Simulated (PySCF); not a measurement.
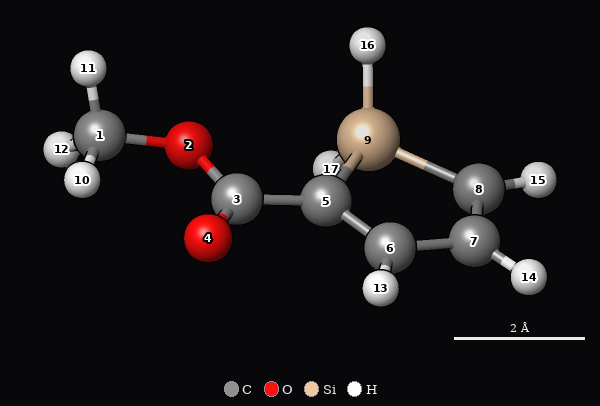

**Figure 1.** The structure (ball-and-stick view, seen at a tilt; atoms are numbered from 1 in the order of the input). Bond lengths as drawn: C–C 1.34 to 1.45 Å, C–H 1.08 to 1.09 Å, C–O 1.21 to 1.42 Å, C–Si 1.89 Å and H–Si 1.46 Å.

C$_{6}$H$_{8}$O$_{2}$Si: spin–spin coupling calculation

System: C$_{6}$H$_{8}$O$_{2}$Si, SMILES COC(=O)C1=CC=C[SiH2]1.
Method: PBE0/6-31G indirect spin-spin coupling, non-relativistic, gas phase (PySCF 2.14.0).

The geometry comes from this level: GFN2-xTB. It belongs to a series of runs on one base structure; here: PBE0/6-31G; aux def2-qzvpp-jkfit; guess atom. Figures and captions count atoms from 1; the log counts them from 0 in places.

Log:
```
final grid: 144568 points
cycle   1  E = -672.3394756846  dE =  2.789e+00  |g| = 1.103e+00  |ddm| = 4.577e+00
cycle   2  E = -672.1210301451  dE =  2.184e-01  |g| = 1.520e+00  |ddm| = 2.862e+00
cycle   3  E = -672.5959926568  dE = -4.750e-01  |g| = 4.125e-01  |ddm| = 2.009e+00
cycle   4  E = -672.6317265553  dE = -3.573e-02  |g| = 8.428e-02  |ddm| = 4.885e-01
cycle   5  E = -672.6328998018  dE = -1.173e-03  |g| = 3.369e-02  |ddm| = 8.340e-02
cycle   6  E = -672.6331390803  dE = -2.393e-04  |g| = 7.811e-03  |ddm| = 4.168e-02
cycle   7  E = -672.6331549902  dE = -1.591e-05  |g| = 2.176e-03  |ddm| = 1.436e-02
cycle   8  E = -672.6331560432  dE = -1.053e-06  |g| = 8.522e-04  |ddm| = 3.140e-03
cycle   9  E = -672.6331562152  dE = -1.720e-07  |g| = 2.077e-04  |ddm| = 9.914e-04
cycle  10  E = -672.6331562275  dE = -1.224e-08  |g| = 4.552e-05  |ddm| = 3.759e-04
cycle  11  E = -672.6331562280  dE = -5.678e-10  |g| = 1.648e-05  |ddm| = 9.332e-05
converged SCF energy = -672.6331562280

Indirect spin-spin couplings (Hz)
  i      j    bonds     total        FC       PSO       DSO        SD
  0 C    9 H    1    152.889   151.606     0.368     0.915         -
  0 C   10 H    1    155.846   154.593     0.407     0.846         -
  0 C   11 H    1    155.849   154.597     0.411     0.842         -
  1 O    8 Si   3     -0.262    -0.283     0.008     0.026    -0.012
  1 O    9 H    2     -1.582    -0.992    -0.637     0.046         -
  1 O   10 H    2     -6.047    -5.535    -0.555     0.043         -
  1 O   11 H    2     -7.992    -7.466    -0.563     0.037         -
  1 O   12 H    4      0.423     0.364    -0.088     0.147         -
  1 O   13 H    5     -0.946    -1.042    -0.040     0.137         -
  1 O   15 H    4     -0.659    -0.614     0.051    -0.095         -
  1 O   16 H    4     -0.623    -0.579     0.050    -0.094         -
  2 C    8 Si   2     -2.470    -2.396    -0.039    -0.027    -0.008
  2 C    9 H    3      5.301     5.669    -0.579     0.212         -
  2 C   10 H    3      2.479     2.814    -0.046    -0.289         -
  2 C   11 H    3      3.810     4.182    -0.019    -0.354         -
  2 C   12 H    3      6.546     6.562    -0.187     0.170         -
  2 C   14 H    4      1.809     1.941     0.129    -0.261         -
  2 C   15 H    3      0.038     0.068    -0.034     0.003         -
  2 C   16 H    3      0.040     0.068    -0.033     0.006         -
  3 O    8 Si   3      0.810     0.672     0.078    -0.029     0.089
  3 O    9 H    4      0.975     0.853     0.392    -0.270         -
  3 O   12 H    4      1.055     0.987     0.210    -0.142         -
  3 O   13 H    5     -0.317    -0.390    -0.029     0.101         -
  3 O   14 H    5      0.515     0.498    -0.130     0.147         -
  3 O   15 H    4      0.422     0.246     0.041     0.136         -
  3 O   16 H    4      0.421     0.247     0.040     0.134         -
  4 C    8 Si   1    -65.902   -65.912     1.193    -0.146    -1.038
  4 C    9 H    4     -0.934    -0.754     0.064    -0.244         -
  4 C   10 H    4     -1.574    -1.415     0.064    -0.223         -
  4 C   11 H    4     -1.419    -1.258     0.069    -0.230         -
  4 C   12 H    2    -10.066    -8.386    -1.457    -0.223         -
  4 C   13 H    3      8.926     9.268     0.069    -0.411         -
  4 C   14 H    3     -1.764    -1.563     0.166    -0.367         -
  4 C   15 H    2     -2.522    -2.366    -0.090    -0.067         -
  4 C   16 H    2     -2.448    -2.293    -0.090    -0.064         -
  5 C    8 Si   2     -5.261    -5.427     0.172    -0.005    -0.000
  5 C    9 H    5     -0.157    -0.033     0.070    -0.194         -
  5 C   10 H    5      0.817     0.973     0.070    -0.225         -
  5 C   11 H    5      0.615     0.775     0.076    -0.236         -
  5 C   12 H    1    166.205   165.441    -0.297     1.061         -
  5 C   13 H    2     -0.217     0.373    -0.372    -0.218         -
  5 C   14 H    3     15.339    15.713     0.097    -0.471         -
  5 C   15 H    3      5.046     5.374    -0.038    -0.289         -
  5 C   16 H    3      5.035     5.361    -0.038    -0.288         -
  6 C    8 Si   2     -4.532    -4.689     0.183     0.001    -0.026
  6 C    9 H    6     -0.173    -0.044     0.063    -0.192         -
  6 C   10 H    6     -0.685    -0.553     0.055    -0.186         -
  6 C   11 H    6     -0.559    -0.425     0.056    -0.190         -
  6 C   12 H    2     -0.679    -0.126    -0.326    -0.227         -
  6 C   13 H    1    164.414   163.302     0.141     0.971         -
  6 C   14 H    2    -10.968    -9.012    -1.562    -0.394         -
  6 C   15 H    3      4.686     5.031    -0.044    -0.301         -
  6 C   16 H    3      4.684     5.029    -0.044    -0.301         -
  7 C    8 Si   1    -63.114   -63.391     1.377    -0.106    -0.995
  7 C   10 H    6      0.498     0.633     0.042    -0.176         -
  7 C   11 H    6      0.363     0.499     0.040    -0.175         -
  7 C   12 H    3     10.129    10.498     0.116    -0.485         -
  7 C   13 H    2     -8.813    -6.987    -1.374    -0.451         -
  7 C   14 H    1    168.496   167.831    -0.242     0.908         -
  7 C   15 H    2     -0.256    -0.039    -0.055    -0.162         -
  7 C   16 H    2     -0.318    -0.100    -0.054    -0.164         -
  8 Si  12 H    3    -12.539   -12.809    -0.177     0.317     0.129
  8 Si  13 H    3    -12.948   -13.229    -0.165     0.326     0.121
  8 Si  14 H    2     -6.342    -6.386     0.134     0.200    -0.290
  8 Si  15 H    1   -208.102  -208.917     1.558    -0.363    -0.379
  8 Si  16 H    1   -207.972  -208.787     1.556    -0.363    -0.378
  9 H   10 H    2    -18.532   -17.211     0.879    -2.199         -
  9 H   11 H    2    -18.451   -17.080     0.882    -2.253         -
  9 H   12 H    6     -0.336     0.018     0.185    -0.539         -
  9 H   13 H    7     -0.473    -0.011     0.268    -0.730         -
  9 H   14 H    7     -0.587    -0.024     0.282    -0.845         -
  9 H   15 H    6     -0.467     0.073     0.271    -0.811         -
  9 H   16 H    6     -0.459     0.031     0.246    -0.736         -
 10 H   11 H    2    -17.999   -16.610     1.062    -2.450         -
 10 H   12 H    6     -0.956    -0.405     0.288    -0.839         -
 10 H   13 H    7     -0.336     0.154     0.263    -0.752         -
 10 H   14 H    7     -0.774    -0.292     0.223    -0.704         -
 10 H   16 H    6     -0.387    -0.015     0.162    -0.534         -
 11 H   12 H    6     -0.897    -0.308     0.310    -0.898         -
 11 H   13 H    7     -0.385     0.116     0.267    -0.767         -
 11 H   14 H    7     -0.705    -0.229     0.217    -0.694         -
 11 H   15 H    6     -0.338    -0.039     0.123    -0.422         -
 11 H   16 H    6      0.169     0.088    -0.054     0.135         -
 12 H   13 H    3      4.803     4.928     0.128    -0.253         -
 12 H   14 H    4     -1.744    -0.541     0.615    -1.818         -
 12 H   15 H    4     -2.231    -1.176     0.395    -1.450         -
 12 H   16 H    4     -2.229    -1.177     0.394    -1.446         -
 13 H   14 H    3     12.104    12.883    -0.122    -0.656         -
 13 H   15 H    4     -1.677    -0.619     0.380    -1.438         -
 13 H   16 H    4     -1.683    -0.625     0.380    -1.438         -
 14 H   15 H    3     -0.659    -0.029     0.210    -0.840         -
 14 H   16 H    3     -0.655    -0.020     0.211    -0.846         -
 15 H   16 H    2     -3.939    -2.009     0.117    -2.046         -
```

This output came from the following input.

The input:
```
{"job": {"kind": "j", "xc": "PBE0", "basis": "6-31G", "scf": {"aux": "def2-qzvpp-jkfit", "guess": "atom"}}, "charge": 0, "multiplicity": 1}
C      3.064973    -0.906126     0.396345
O      1.680980    -0.602971     0.456245
C      1.125722     0.018945    -0.609668
O      1.744439     0.326657    -1.600725
C     -0.289692     0.237029    -0.360247
C     -1.123508     0.843475    -1.228308
C     -2.501041     0.967392    -0.794781
C     -2.788044     0.464954     0.415429
Si    -1.227740    -0.274584     1.195126
H      3.453308    -0.663652    -0.595452
H      3.588323    -0.319394     1.152943
H      3.190064    -1.969528     0.600844
H     -0.805616     1.219258    -2.190003
H     -3.222988     1.445232    -1.442095
H     -3.782238     0.506876     0.828072
H     -0.801830     0.440638     2.395107
H     -1.312109    -1.722171     1.371257
```

The first line tells a small driver script what to run in PySCF; the rest is the geometry in Å.

Launched with:
```bash
OMP_NUM_THREADS=1 python <driver script> task.json out
```

Summary:

```csv
quantity,value
outcome,converged
total energy,−672.633156 hartree
HOMO,−6.83 eV
LUMO,−1.94 eV
dipole moment,1.86 D
hardware,"1 CPU thread, shared host"
wall time,17 s
peak memory,0.75 GiB
```

Settings chosen away from the usual ones: PBE0/6-31G; aux def2-qzvpp-jkfit; guess atom.

Hardware: one thread of Arm Neoverse V2. The machine was shared with other jobs.
